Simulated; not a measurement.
**PtSe2: a trial structure relaxed**

Where does PtSe2 go from the start given, Li2Pt type (P6/mmm, No. 191)?

Program: an electronic-structure code. Level of theory: DFT PBE, scalar-relativistic, plane waves, PAW. These are calculated values, not measurements.

1 further run of the same task is left out (set aside as unsound or not needed).

### Step 1. The structure to begin with

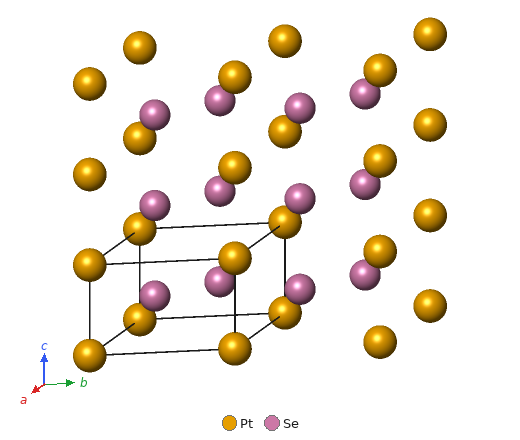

The starting structure, seen slightly off an axis (platinum amber, selenium pink). 1×2×3 cells are drawn. Atoms on the faces are drawn again on the opposite ones.

As a file:

```cif
data_structure
_symmetry_space_group_name_H-M 'P6/mmm'
_symmetry_Int_Tables_number 191
_cell_length_a 5.0311
_cell_length_b 5.0311
_cell_length_c 3.1982
_cell_angle_alpha 90.000
_cell_angle_beta 90.000
_cell_angle_gamma 120.000
_cell_volume 70.11
loop_
_atom_site_label
_atom_site_type_symbol
_atom_site_symmetry_multiplicity
_atom_site_Wyckoff_symbol
_atom_site_fract_x
_atom_site_fract_y
_atom_site_fract_z
_atom_site_occupancy
Pt1 Pt 1 a 0.00000 0.00000 0.00000 1
Se1 Se 2 d 0.33333 0.66667 0.50000 1
```

### Step 2. Quick check of gap, pressure and forces

input.yaml

```yaml
crystal:
  lattice:
    - [5.031063164, 0.0, 0.0]
    - [-2.515531582, 4.3570285082, 0.0]
    - [0.0, 0.0, 3.1981993121]
  atoms:
    - { symbol: Pt, position: [0.0, 0.0, 0.0] }
    - { symbol: Se, position: [0.3333333333, 0.6666666667, 0.5] }
    - { symbol: Se, position: [0.6666666667, 0.3333333333, 0.5] }
basis:
  ecutwfc: 420
kpoints:
  mp_grid: { grid: [6, 6, 6] }
hamiltonian:
  xc: pbe
scf:
  occupations: { method: gaussian, width: 0.1 }
  lower_state_search: "off"
output:
  forces: true
  stress: true
  eigenvalues: true
```

On the command line:

```sh
> dft run input.yaml --threads 1 --pin off --max-ram 2560MiB --backend cpu --events-out ev --progress --plain --runs-dir out
```

The log of the run, cut to the lines that bear on the results:

```text
Warning: RAYON_NUM_THREADS=1 ignored (pool sized by the plan → 1); use --threads N
[...]
Pseudopotentials: kind: paw
Pseudopotential: Pt, paw, valence charge 18, recommended cutoff 420 eV (normal), Pt.paw
Pseudopotential: Se, paw, valence charge 16, recommended cutoff 420 eV (normal), Se.paw
Functional definition: PBE
[...]
Crystal: 3 atoms, lattice volume = 70.106 Å³
Basis set: ecut = 420 eV, 1361 PW (Γ), exchange–correlation on 72×72×48 points (8 copies of the dense FFT grid, shifted against one another)
Bands: 30, of which v1, the nominal top of the filled ones, is band 25 counted from 1 (24 counted from 0)
Symmetry: 24 space group operations
Space group: P6/mmm (ITA 191), of the structure as read, at distance tolerance 4.1e-5 Å
[...]
SCF iter   7: F=-23458.467488 eV  HF=-23458.467488 eV  |F-HF|=1.72e-9  |Δ(HF+E_count)|=   3.76e-8  Δρ=3.73e-6  dr2=1.41e-8  ethr=2.00e-10  ⟨swp⟩=4.9  Hψ=2682  notcnv=0
[...]
SCF converged after 7 iterations
Free energy (F): -23458.467488 eV
[...]
E sigma→0 (E₀):  -23458.454718 eV
Entropy (-TS):   -0.025539 eV (-8.513 meV/atom)
Fermi energy:    10.277429 eV
[...]
--- Forces (eV/Å), atoms counted from 1 ---
  atom   1  Pt     0.00000000     0.00000000     0.00000000
  atom   2  Se     0.00000000    -0.00000000     0.00000000
  atom   3  Se     0.00000000     0.00000000     0.00000000
[...]
--- Stress (GPa, compression-positive) ---
      -11.897124       0.000000       0.000000
        0.000000     -11.897124       0.000000
        0.000000       0.000000     -15.460664
  P = ⅓ Tr σ = -13.0850 GPa (-130.850 kbar)
--- Band table (eV; the first three rows and the last of 28) ---
[...]
```

Run time: 3.8 s. Hardware: 1 thread of Intel Xeon Platinum 8259CL at 2.50GHz (Skylake/Cascade Lake), shared host; peak memory 0.41 GiB.

Read-out: pressure -13.1 GPa, largest force 0.00 eV/Å, gap on this mesh none (metal). Stress or forces are large, so a loose relaxation on a coarse mesh comes first.

(Continued in part 2 of 3.)
